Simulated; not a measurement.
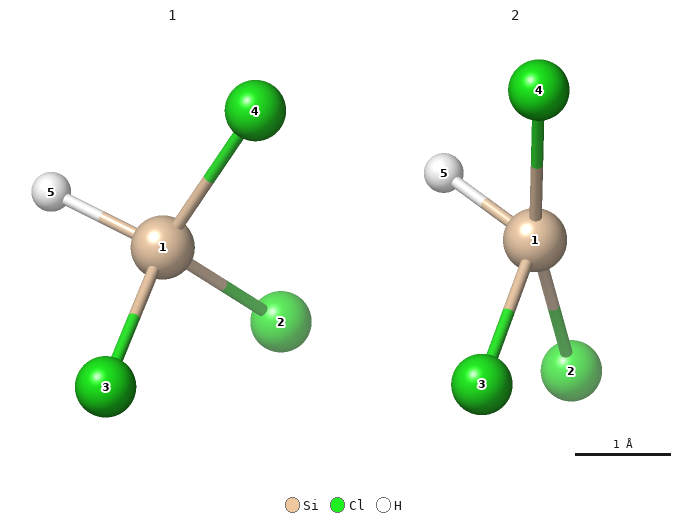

Two geometries of SiHCl₃, drawn at one scale. One is the start of a relaxation, the other its converged end. A ball-and-stick model, seen from a free direction.

Method: RKS PBE0-D4/def2-TZVP. Settings: force threshold 0.005 eV/Å; at most 200 steps.

Q: Which of the two is the end point?

A: Structure 1 is the relaxed one. The largest move after the best rigid fit is that of Cl2, 0.83 Å. By element the largest moves are Cl 0.83 Å, H 0.58 Å, Si 0.32 Å. Among the contacts that change: Si1–Cl2 2.275 → 2.030 Å, Si1–Cl4 2.167 → 2.030 Å, Si1–Cl3 2.040 → 2.030 Å, Si1–H5 1.465 → 1.469 Å. Among the angles between lasting bonds that change: Cl2–Si1–Cl4 166.1° → 109.5°, Cl2–Si1–H5 87.1° → 109.4°, Cl4–Si1–H5 93.4° → 109.4°. The energy falls by 2.188 eV in 7 geometry steps. The largest force component goes from 2.2 to 0.00026 eV/Å.

The PBE0-D4/def2-TZVP relaxation behind this (5 atoms in its input) took 8.5 s (wall time) on 8 threads of Arm Neoverse V2. Command: `dft run in.yaml --threads 8 --pin off --events-out ev --progress --plain --max-ram 19148MiB`. The host was shared, and the program was a development build.
